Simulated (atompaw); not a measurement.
**Pseudopotential generation for La: PAW (atompaw), PBE**

Aim: build the potential from the settings below, then test how well it stands in for the atom: scattering, ghost states and the plane-wave cutoff that it needs.

Program: atompaw 4.2.0.5. Reference atom: PBE, scalar-relativistic, spherical and spin-unpolarised. All values are calculated.

## Step 1: Settings

Typed settings, in words:

| Property | Result |
| --- | --- |
| element | lanthanum (La, Z = 57) |
| type | PAW |
| frozen core | [Kr] 4d10 |
| valence charge | 11 |
| reference configuration | 4f0 5s2 5p6 5d1 6s2 6p0 |
| partial waves | 5s (bound): rc 2.75 bohr; 6s (bound): rc 2.75 bohr; 5p (bound): rc 2.10 bohr; 6p (bound, empty): rc 2.75 bohr; 5d (bound): rc 2.35 bohr; 5d channel at 2.95 Ry: rc 2.75 bohr; 4f (bound, empty): rc 2.05 bohr; 4f channel at 0.65 Ry: rc 2.05 bohr |
| local potential | troulliermartins scheme with l = 4 at 0 Ry, radius 2.70 bohr |
| core correction | smooth core density matched at 2.65 bohr |
| augmentation charge | besselshape compensation charge, radius 2.15 bohr; PAW radius 2.75 bohr; waves and projectors: modrrkj vanderbiltortho |

## Step 2: Generating the potential

La.input

```
La 57
GGA-PBE scalarrelativistic loggrid 2001 logderivrange -5 5 251
6 6 5 4 0 0
6 1 0
5 2 1
4 3 0
0 0 0
c
c
c
c
v
v
c
c
c
v
v
c
c
v
v
3
2.75 2.15 2.70 2.65
n
n
y
2.95
n
y
0.65
n
modrrkj vanderbiltortho besselshape
4 0 troulliermartins
2.75
2.75
2.10
2.75
2.35
2.75
2.05
2.05
PWSCFOUT
UPFDX 0.0125d0 UPFXMIN -7.d0 UPFZMESH 57.d0
END
```

Launch:

```
$ atompaw < La.input > La.log
```

The output, the file La (summary file):

```text
 Completed calculations for La (AE)

 Exchange-correlation type: GGA, Perdew-Burke-Ernzerhof

 Radial integration grid is logarithmic 
 r0 =   1.1779470E-04 h =   6.7142977E-03   n =      2001 rmax =   8.0000000E+01

 Scalar relativistic calculation

 AEatom converged in  34 iterations
   nz     =  57.00
   delta  =       8.186973944717E-15

 All Electron Orbital energies:         
  n  l      occupancy      energy
  1  0      2.0000000E+00 -2.8482624E+03
  2  0      2.0000000E+00 -4.5341349E+02
  3  0      2.0000000E+00 -9.6979951E+01
  4  0      2.0000000E+00 -1.9584330E+01
  5  0      2.0000000E+00 -2.8608766E+00
  6  0      2.0000000E+00 -2.7044798E-01
  2  1      6.0000000E+00 -4.0635997E+02
  3  1      6.0000000E+00 -8.1956789E+01
  4  1      6.0000000E+00 -1.4699570E+01
  5  1      6.0000000E+00 -1.6464004E+00
  6  1      0.0000000E+00 -9.9352956E-02
  3  2      1.0000000E+01 -6.0379653E+01
  4  2      1.0000000E+01 -7.6327052E+00
  5  2      1.0000000E+00 -2.2713922E-01
  4  3      0.0000000E+00 -3.1934720E-01

 Total energy
   Total                    :   -16986.57077795511213

 ---
 Completed calculations for La (SC)

 Exchange-correlation type: GGA, Perdew-Burke-Ernzerhof

 Radial integration grid is logarithmic 
 r0 =   1.1779470E-04 h =   6.7142977E-03   n =      2001 rmax =   8.0000000E+01

 Scalar relativistic calculation

 SCatom converged in   4 iterations
   nz     =  57.00
   delta  =       4.136035787363E-15

 Valence Electron Orbital energies:         
  n  l      occupancy      energy
   5  0      2.0000000E+00 -2.8608766E+00
   6  0      2.0000000E+00 -2.7044798E-01
   5  1      6.0000000E+00 -1.6464004E+00
   6  1      0.0000000E+00 -9.9352955E-02
   5  2      1.0000000E+00 -2.2713922E-01
   4  3      0.0000000E+00 -3.1934720E-01

 Total energy
   Total                    :   -16986.57077792681957
   Valence                  :     -457.86625580544967

 PAW parameters: 
       lmax =            3
         rc =    2.7679927002080631     
        irc =         1500
   rc_shape =    2.1590782274953013     
    rc_vloc =    2.7127927560175964     
    rc_core =    2.6586935749087521     
   Vloc: Norm-conserving Troullier-Martins with l= 4;e=   0.0000E+00
   Projector type: modified RKKJ projectors + Vanderbilt ortho.
   Bessel compensation charge shape zeroed at   2.1591E+00

 Number of basis functions     8
 No.   n  nodes  l      Energy         Cp coeff         Occ
  1    5    4    0   -0.2860877E+01 -0.2250304E+02  0.2000000E+01
  2    6    5    0   -0.2704480E+00 -0.1134128E+03  0.2000000E+01
  3    5    3    1   -0.1646400E+01 -0.6546171E+01  0.6000000E+01
  4    6    4    1   -0.9935295E-01 -0.1269695E+03  0.0000000E+00
  5    5    2    2   -0.2271392E+00 -0.8575178E+01  0.1000000E+01
  6  999    3    2    0.2950000E+01 -0.1983624E+01  0.0000000E+00
  7    4    0    3   -0.3193472E+00  0.5337531E+01  0.0000000E+00
  8  999    1    3    0.6500000E+00  0.2085596E+01  0.0000000E+00

 Eigenvalues of overlap operator (in the basis of projectors):
    1        3.62839447E-01
    2        8.56833651E-01
    3        1.45997686E+00
    4        7.37763703E+00
    5        1.45741518E+01
    6        8.58058011E+01
    7        3.90323664E+02
    8        2.74140759E+03

 Orbital leakage outside PAW augmentation regions
   orb  is_core?  %out_of_sphere
   1 0    T           0.00
   2 0    T           0.00
   3 0    T          -0.00
   4 0    T           0.00
   5 0    F           2.27
   6 0    F          89.36
   2 1    T           0.00
   3 1    T           0.00
   4 1    T           0.00
   5 1    F           7.49
   6 1    F          96.29
   3 2    T           0.00
   4 2    T           0.00
   5 2    F          49.04
   4 3    F           3.37

 Summary of PAW energies
   Total valence energy     :   -457.86626379523261
   Smooth energy            :     39.82322218384115
   One center               :   -497.68948597907377
   Smooth kinetic           :     17.13312439415926
   Vloc energy              :      3.87368505910700
   Smooth exch-corr         :     -9.51123890377183
   One-center xc            :   -396.66451110380257
```

Wall time 8.3 s (1 thread of Intel Xeon 6975P-C, shared host).

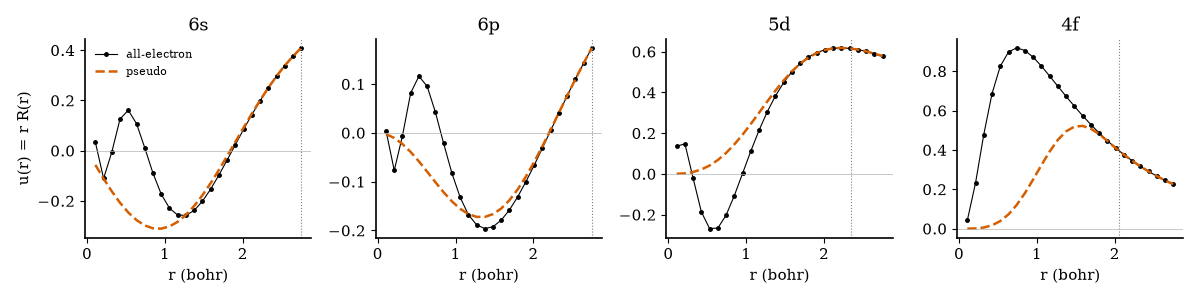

Bound waves of the atom and their pseudo partners (6s, 6p, 5d, 4f), with the matching radii dotted. The curves join 26 sampled radii, too few to resolve the innermost nodes.

## Step 3: Does it scatter like the atom?

Taken from the files of the generation run. The phase is arctan(r·u′/u) with u = r·R, unwrapped, with energies in Ry. A pole is an energy at which the radial function vanishes at the test radius. The pseudo phase is shifted by a multiple of π to meet the all-electron one at the reference energy. Levels narrower than the energy grid can be missing from the poles. The last column is the largest difference on the grid between −1 and +1 Ry.

| channel | radius (bohr) | reference (Ry) | poles AE | poles PS | window around the reference with phases within 0.05 rad (Ry) | largest difference near zero (rad) |
| --- | --- | --- | --- | --- | --- | --- |
| s | 2.77 | -0.27 | -2.66, 4.09 | -2.66, 4.68 | the whole range | 0.038 |
| p | 2.77 | -0.10 | -1.23 | -1.23, 4.70 | below 1.7 | 0.003 |
| d | 2.77 | -0.23 | 0.99 | 0.86 | below 1.8 | 0.032 |
| f | 2.77 | -0.32 | -0.22, 3.89 | 0.07 | -0.3 to -0.3 | 1.222 |

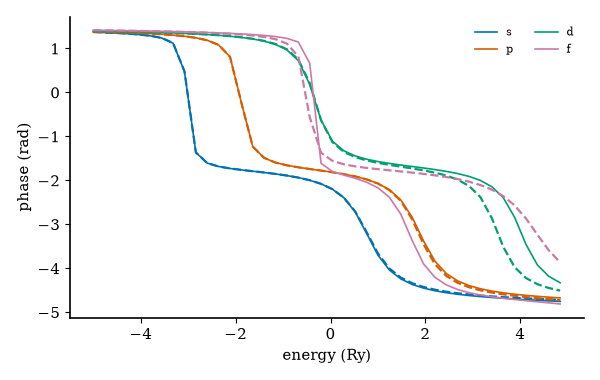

All-electron (solid) and pseudo (dashed) phases against energy.

## Step 4: Cutoff and ghost test in a Bessel basis

This step uses the generator's waves and projectors in a separate script. Basis: spherical Bessel functions vanishing at 20 bohr, q² up to the cutoff; potential fixed at the reference.

All-electron valence levels (Ry): 5s -2.8609, 6s -0.2704, 5p -1.6464, 6p -0.0994, 5d -0.2271, 4f -0.3193. The lowest levels of each channel (Ry) by cutoff; the last column sums, over occupied levels, occupation times the distance from the level at 400 Ry. A positive value at high cutoff is not a bound level.

| cutoff (Ry) | s #1 | s #2 | s #3 | p #1 | p #2 | d #1 | f #1 | Σ f·Δε (mRy) |
| --- | --- | --- | --- | --- | --- | --- | --- | --- |
| 8 | -3.0434 | -2.8102 | -0.2703 | -1.6130 | -0.0981 | -0.2127 | 0.0886 | 316.7 |
| 10 | -7.4699 | -2.8601 | -0.2703 | -1.6399 | -0.0992 | -0.2238 | 0.0884 | 44.3 |
| 12 | -9.6665 | -2.8608 | -0.2704 | -1.6455 | -0.0993 | -0.2266 | 0.0876 | 6.2 |
| 15 | -10.4478 | -2.8608 | -0.2704 | -1.6461 | -0.0993 | -0.2270 | -0.1048 | 2.0 |
| 18 | -10.6874 | -2.8608 | -0.2704 | -1.6462 | -0.0993 | -0.2270 | -0.2315 | 1.6 |
| 21 | -10.6936 | -2.8609 | -0.2705 | -1.6463 | -0.0993 | -0.2271 | -0.2902 | 0.8 |
| 25 | -10.6992 | -2.8609 | -0.2705 | -1.6464 | -0.0993 | -0.2271 | -0.3157 | 0.2 |
| 30 | -10.7212 | -2.8609 | -0.2705 | -1.6464 | -0.0993 | -0.2271 | -0.3182 | 0.1 |
| 400 | -10.7327 | -2.8609 | -0.2705 | -1.6464 | -0.0993 | -0.2271 | -0.3194 | 0.0 |

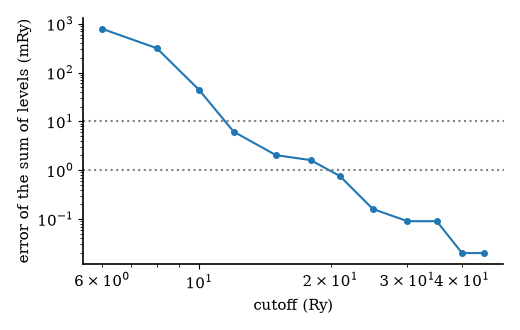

Occupation-weighted error of the valence levels against the cutoff; the dotted lines mark 10 and 1 mRy.

The sum stays within 10 mRy from 12 Ry and within 1 mRy from 21 Ry. The sum leaves out empty levels, which can need more. Ghost test: ghost state, bound below the all-electron valence or empty levels of the same l: s at -146.0 eV.

## Step 5: What came out

| quantity | value |
| --- | --- |
| cutoffs for 10 and 1 mRy, occupied levels | 12 Ry and 21 Ry |
| bound ghosts | s at -146.03 eV |
| largest phase difference near zero energy, channels read | 1.222 rad |
| lowest eigenvalue of the overlap (Bessel basis) | 0.242 (s) |
| share of valence orbitals outside the PAW sphere | 5s 2 %, 6s 89 %, 5p 7 %, 6p 96 %, 5d 49 %, 4f 3 % |
| UPF file | written |

What this shows: It has a bound ghost (s), a state that the atom doesn't have, and that rules the file out. It counts as soft on the atom at that tolerance, with 12 Ry needed at the looser tolerance. That counts occupied waves only; other projectors can need more. Of the channels read, f scatters worst near zero energy, by up to 1.22 rad. These are tests on the free atom; a crystal test is still owed.
